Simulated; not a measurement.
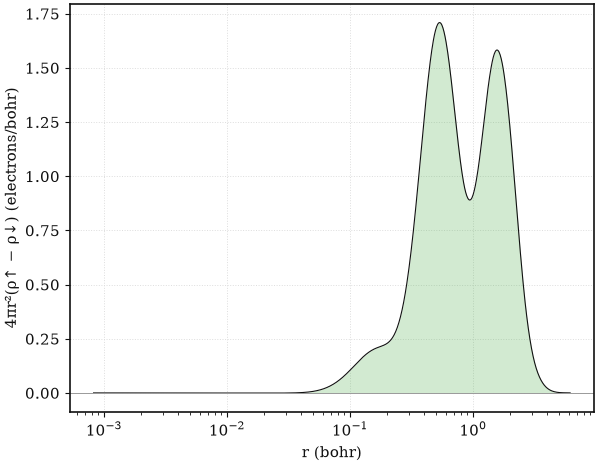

System: the promethium ion Pm⁴⁺, configuration [Xe] 4f1 5d2 (high spin). The calculation used the in-house radial solver at this level: non-relativistic Kohn-Sham, HCTH/407, spin-polarised, spherical densities, point nucleus.

The plot shows the radial spin density.

### What does the plot show?

The curve integrates to 3 unpaired electrons, held by 4f (+1) and 5d (+2). Its largest value, 1.71 electrons/bohr, lies near r = 0.54 bohr. Regions of the opposite sign are negligible. At the nucleus the spin density is −1.51 bohr⁻³.

Cost: the run behind this needed 0.21 s on one thread (processor not recorded).
